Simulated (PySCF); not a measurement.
# NMR shielding calculation, with input and output: C₅H₉NOSi

System: C₅H₉NOSi, SMILES COc1ccn([SiH3])c1.
Method: GIAO wB97X-D/pcSseg-1 NMR shielding, non-relativistic, gas phase (PySCF 2.14.0).

The geometry comes from this level: GFN2-xTB. It belongs to a series of runs on one base structure; here: wB97X-D/pcSseg-1; grid level 3; conv 1e-08. Figures and captions count atoms from 1; the log counts them from 0 in places.

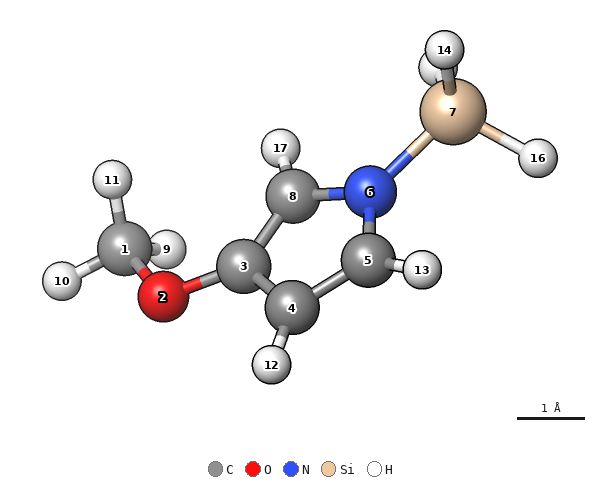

The input geometry (ball-and-stick view, seen at a tilt; atoms are numbered from 1 in the order of the input). Bond lengths as drawn: C–C 1.36 to 1.42 Å, C–H 1.07 to 1.10 Å, C–N 1.37 to 1.38 Å, C–O 1.36 to 1.40 Å, H–Si 1.46 to 1.47 Å and N–Si 1.75 Å.

**Input**
```
{"job": {"kind": "nmr", "xc": "wB97X-D", "basis": "pcSseg-1", "pop": true, "grid": 3, "scf": {"conv": 1e-08}}, "charge": 0, "multiplicity": 1}
C     -2.942122     0.407665     0.057932
O     -2.240376    -0.806930    -0.008361
C     -0.880698    -0.700226    -0.028778
C     -0.020592    -1.829606    -0.100597
C      1.251720    -1.347852    -0.105979
N      1.234872     0.017605    -0.045105
Si     2.637819     1.051716     0.043403
C     -0.085997     0.409710     0.006234
H     -2.724239     1.042457    -0.808358
H     -3.999853     0.148970     0.061187
H     -2.697765     0.959747     0.972517
H     -0.334999    -2.852255    -0.143775
H      2.183630    -1.876175    -0.150736
H      3.215371     0.958537     1.386926
H      2.148710     2.398608    -0.236914
H      3.579782     0.579316    -0.970106
H     -0.332260     1.450743     0.060600
```

The first line tells a small driver script what to run in PySCF; the rest is the geometry in Å.

Hardware: 1 CPU thread, shared host.

Command:
```bash
OMP_NUM_THREADS=1 python <driver script> task.json out
```

**Output**
```
final grid: 206032 points
cycle   1  E = -615.1639883218  dE =  1.637e+00  |g| = 5.545e-01  |ddm| = 3.791e+00
cycle   2  E = -615.1737981129  dE = -9.810e-03  |g| = 5.760e-01  |ddm| = 9.700e-01
cycle   3  E = -615.2302861669  dE = -5.649e-02  |g| = 7.677e-02  |ddm| = 4.708e-01
cycle   4  E = -615.2312849537  dE = -9.988e-04  |g| = 3.492e-02  |ddm| = 8.135e-02
cycle   5  E = -615.2315425304  dE = -2.576e-04  |g| = 7.657e-03  |ddm| = 3.486e-02
cycle   6  E = -615.2315545730  dE = -1.204e-05  |g| = 3.438e-03  |ddm| = 9.913e-03
cycle   7  E = -615.2315570893  dE = -2.516e-06  |g| = 5.391e-04  |ddm| = 3.222e-03
cycle   8  E = -615.2315571913  dE = -1.021e-07  |g| = 2.251e-04  |ddm| = 1.205e-03
cycle   9  E = -615.2315572063  dE = -1.492e-08  |g| = 6.795e-05  |ddm| = 4.423e-04
cycle  10  E = -615.2315572078  dE = -1.506e-09  |g| = 2.761e-05  |ddm| = 1.179e-04
converged SCF energy = -615.2315572078

GIAO shielding tensors (ppm)
atom      isotropic    diamagn.    paramagn.     s11        s22        s33       span
  0 C      128.844     245.390    -116.546    100.934    104.187    181.412     80.478
  1 O      266.247     395.548    -129.300    176.809    303.349    318.585    141.776
  2 C       26.669     256.486    -229.817    -28.982     17.700     91.290    120.273
  3 C       74.946     255.923    -180.977      3.203     68.771    152.862    149.659
  4 C       58.448     252.508    -194.060    -22.810     58.953    139.200    162.010
  5 N      122.919     333.288    -210.369     32.093    120.972    215.693    183.600
  6 Si     399.029     880.224    -481.195    361.172    382.464    453.450     92.278
  7 C       80.057     258.169    -178.111     21.575     79.127    139.470    117.895
  8 H       28.234      30.224      -1.990     25.080     26.045     33.579      8.499
  9 H       27.662      27.525       0.137     23.204     25.975     33.808     10.604
 10 H       28.226      30.259      -2.033     25.071     26.014     33.594      8.523
 11 H       25.439      31.722      -6.283     22.644     26.648     27.025      4.382
 12 H       25.229      31.244      -6.015     21.549     26.309     27.829      6.280
 13 H       26.824      28.955      -2.131     23.485     24.608     32.379      8.894
 14 H       26.971      29.777      -2.806     22.994     26.535     31.383      8.390
 15 H       26.823      28.946      -2.122     23.071     25.422     31.977      8.907
 16 H       25.933      35.524      -9.591     21.615     26.490     29.694      8.079
```

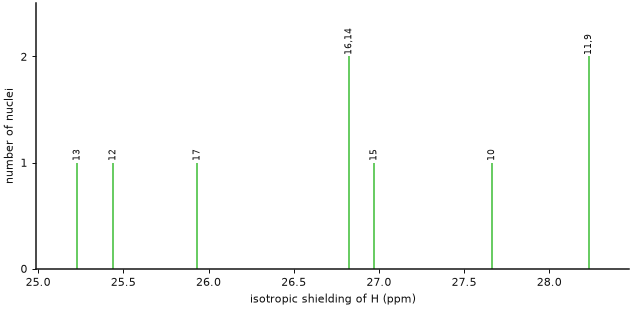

Isotropic shieldings of the hydrogen nuclei in this fixed geometry, labelled by atom number; shielding grows to the right, so chemical shift grows to the left. The least shielded is H13 (25.2 ppm), the most shielded H9 (28.2 ppm).

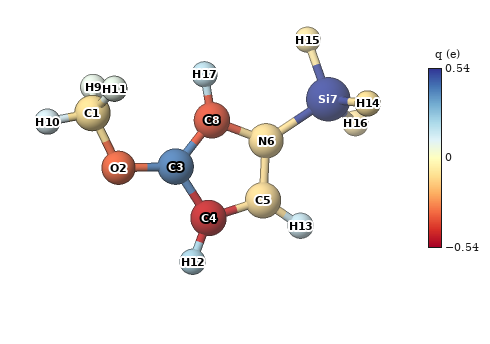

ESP-fitted charges, as the colour of each atom (ball-and-stick view, seen at a tilt; atoms are numbered from 1 in the order of the input). By element: C −0.46 to +0.41, O −0.33, N −0.11, Si +0.52 and H −0.10 to +0.23 e.

**Summary**

```tsv
quantity	value
outcome	converged
total energy	−615.231557 hartree
HOMO	−7.65 eV
LUMO	2.09 eV
dipole moment	2.34 D
isotropic shielding, C	26.7 to 128.8 ppm
isotropic shielding, O	266.2 ppm
isotropic shielding, N	122.9 ppm
isotropic shielding, Si	399.0 ppm
isotropic shielding, H	25.2 to 28.2 ppm
wall time	44 s
peak memory	1.1 GiB
```

**Remarks**

Settings chosen away from the usual ones: wB97X-D/pcSseg-1; grid level 3; conv 1e-08.

Hardware: one thread of Arm Neoverse V1. The machine was shared with other jobs.
